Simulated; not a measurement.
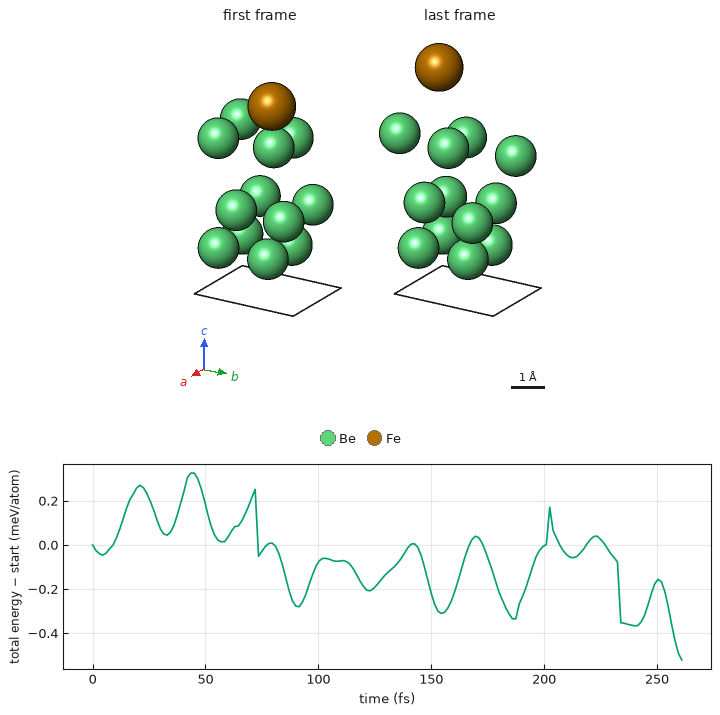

First-principles dynamics of Fe on Be(0001) (13 atoms in the cell), 261 fs long. It starts from the last geometry of an earlier run, with fresh velocities. The picture is a spheres-only view of the simulation cell, with the vacuum cut short, seen slightly off an axis.

All numbers below come from an electronic-structure code, DFT r2SCAN, scalar-relativistic, plane waves, PAW. Set-up: plane-wave cutoff 150 eV; k-point mesh 3 × 3 × 1; Fermi-Dirac smearing 0.05 eV; spin collinear; low-accuracy preset; 4 atoms held fixed; constant energy (NVE); velocities drawn for 1800 K; time step 1.5 fs.

Question: Check the integration.

Answer: The total energy stays between −0.52 and 0.33 meV per atom of its start. A straight-line fit has a slope that amounts to −0.37 meV per atom over 261 fs (0.3 % of the mean kinetic energy), and the ripple about it is 0.5 % of the kinetic energy's fluctuation. With a drift under 2 % and a ripple under 7 %, the integration is accurate. The plane-wave cutoff is below what these potentials need, so energies and forces are off. The run was cut off by its time limit after 174 steps. The mean temperature in the second half is 1311 K (standard deviation 258 K). The potential energy in the second half lies on average 43.6 meV per atom above the first frame.

Limits of the set-up: the k-point mesh is coarse for a cell with partly filled bands; the cutoff lies below the recommended one; the program's low-accuracy preset was used; the periodic images lie only 4.6 Å apart, so the values are limited by the cell's size.

The run took 46 min on 2 threads of Intel(R) Xeon(R) Platinum 8259CL CPU @ 2.50GHz (Skylake/Cascade Lake), with other jobs on the host, peak memory 0.48 GiB.
